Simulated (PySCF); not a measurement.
# C₅HF₂O₂S (charge −1): NMR shielding calculation

The run: NMR shielding calculation of C₅HF₂O₂S, charge −1, SMILES O=C([O-])c1scc(F)c1F. Method and program: GIAO PBE0/pcSseg-1 NMR shielding, non-relativistic, gas phase (PySCF 2.14.0).

The geometry comes from this level: GFN2-xTB. Figures and captions count atoms from 1; the log counts them from 0 in places.

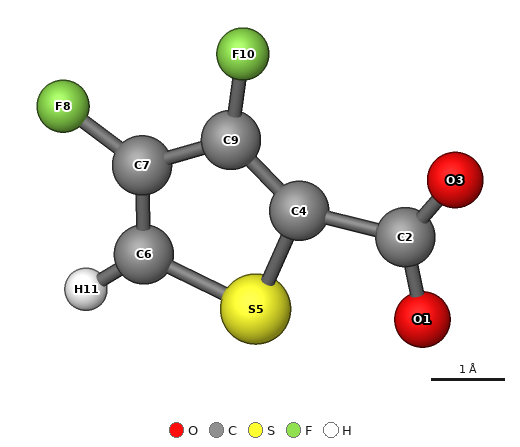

*The input geometry (ball-and-stick view, seen at a tilt; atoms are numbered from 1 in the order of the input).*

Bond lengths as drawn: C–C 1.36 to 1.55 Å, C–F 1.35 to 1.36 Å, C–H 1.07 Å, C–O 1.22 to 1.25 Å and C–S 1.72 to 1.73 Å.

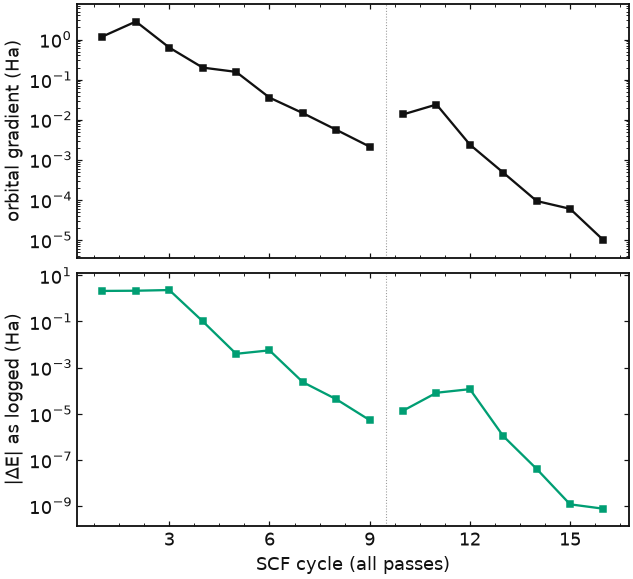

*Convergence of the self-consistent field: orbital gradient and size of the energy change against the SCF cycle. The dotted line marks the change from a coarse to the final integration grid.*

The first 9 cycles use a coarse grid, the final grid takes over at cycle 10, and the field converges after 16 cycles in all.

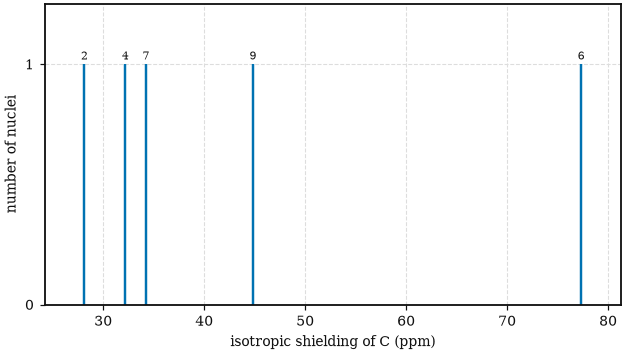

*Isotropic shieldings of the carbon nuclei in this fixed geometry, labelled by atom number; shielding grows to the right, so chemical shift grows to the left.*

The least shielded is C2 (28.1 ppm), the most shielded C6 (77.3 ppm).

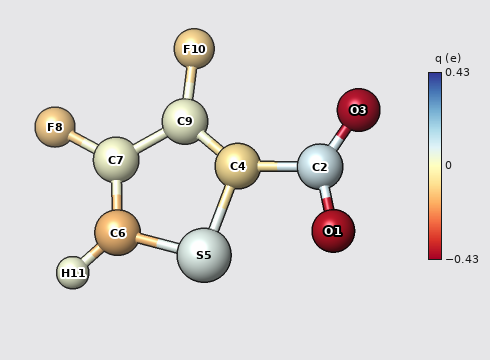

*Hirshfeld charges, as the colour of each atom (ball-and-stick view, seen at a tilt; atoms are numbered from 1 in the order of the input).*

By element: O −0.41 to −0.39, C −0.15 to +0.10, S +0.07, F −0.12 to −0.10 and H +0.03 e.

The input that produced these results follows, with the program's output.

Input
```
{"job": {"kind": "nmr", "xc": "PBE0", "basis": "pcSseg-1"}, "charge": -1, "multiplicity": 1}
O      2.325316    -1.571162    -0.527149
C      2.229965    -0.407233    -0.094741
O      3.072134     0.414073     0.234793
C      0.720084    -0.057019    -0.003948
S     -0.107872    -1.459800    -0.549446
C     -1.647538    -0.710271    -0.311640
C     -1.505094     0.552113     0.163895
F     -2.553911     1.373066     0.441925
C     -0.149381     0.932556     0.341752
F      0.187754     2.153790     0.805036
H     -2.566034    -1.217443    -0.526439
```

The first line tells a small driver script what to run in PySCF; the rest is the geometry in Å.

Run as:
```bash
OMP_NUM_THREADS=1 python <driver script> task.json out
```

Output
```
coarse grid: 12024 points
cycle   1  E = -938.3661451134  dE =  2.109e+00  |g| = 1.190e+00  |ddm| = 3.724e+00
cycle   2  E = -936.2152629092  dE =  2.151e+00  |g| = 2.816e+00  |ddm| = 4.714e+00
cycle   3  E = -938.5191447021  dE = -2.304e+00  |g| = 6.287e-01  |ddm| = 4.339e+00
cycle   4  E = -938.6209609586  dE = -1.018e-01  |g| = 1.990e-01  |ddm| = 7.950e-01
cycle   5  E = -938.6249126185  dE = -3.952e-03  |g| = 1.557e-01  |ddm| = 3.546e-01
cycle   6  E = -938.6304854692  dE = -5.573e-03  |g| = 3.544e-02  |ddm| = 1.900e-01
cycle   7  E = -938.6307173437  dE = -2.319e-04  |g| = 1.452e-02  |ddm| = 5.274e-02
cycle   8  E = -938.6307595429  dE = -4.220e-05  |g| = 5.568e-03  |ddm| = 2.082e-02
cycle   9  E = -938.6307647768  dE = -5.234e-06  |g| = 2.114e-03  |ddm| = 7.338e-03
final grid: 118784 points
cycle  10  E = -938.7263946888  dE = -1.347e-05  |g| = 1.349e-02  |ddm| = 3.219e-02
cycle  11  E = -938.7263139342  dE =  8.075e-05  |g| = 2.386e-02  |ddm| = 3.924e-02
cycle  12  E = -938.7264293387  dE = -1.154e-04  |g| = 2.375e-03  |ddm| = 2.735e-02
cycle  13  E = -938.7264303978  dE = -1.059e-06  |g| = 4.742e-04  |ddm| = 2.894e-03
cycle  14  E = -938.7264304377  dE = -3.994e-08  |g| = 9.279e-05  |ddm| = 6.078e-04
cycle  15  E = -938.7264304389  dE = -1.166e-09  |g| = 5.930e-05  |ddm| = 1.395e-04
cycle  16  E = -938.7264304397  dE = -7.519e-10  |g| = 9.746e-06  |ddm| = 5.858e-05
converged SCF energy = -938.7264304397

GIAO shielding tensors (ppm)
atom      isotropic    diamagn.    paramagn.     s11        s22        s33       span
  0 O        3.694     408.511    -404.817   -163.726     14.331    160.479    324.205
  1 C       28.135     236.580    -208.445    -73.676     62.249     95.833    169.509
  2 O        8.599     403.311    -394.712   -172.665    -83.517    281.980    454.645
  3 C       32.185     268.467    -236.282     -5.712      7.134     95.132    100.844
  4 S      386.317    1056.751    -670.434    191.860    400.840    566.251    374.390
  5 C       77.331     265.490    -188.159      5.914     66.872    159.208    153.293
  6 C       34.232     253.704    -219.472    -27.753     55.488     74.961    102.715
  7 F      315.268     472.796    -157.529    238.148    340.171    367.485    129.337
  8 C       44.827     244.736    -199.909     -3.145     54.448     83.180     86.324
  9 F      337.323     472.718    -135.394    226.826    327.528    457.616    230.790
 10 H       26.062      32.099      -6.036     23.626     26.225     28.336      4.710
```

Results in brief

- outcome: converged
- total energy: −938.726430 hartree
- HOMO: −2.24 eV
- LUMO: 3.06 eV
- isotropic shielding, O: 3.7 to 8.6 ppm
- isotropic shielding, C: 28.1 to 77.3 ppm
- isotropic shielding, S: 386.3 ppm
- isotropic shielding, F: 315.3 to 337.3 ppm
- isotropic shielding, H: 26.1 ppm
- hardware: 1 CPU thread, shared host
- wall time: 39 s
- peak memory: 0.84 GiB

Hardware used: one thread of Arm Neoverse N1. The machine was shared with other jobs.
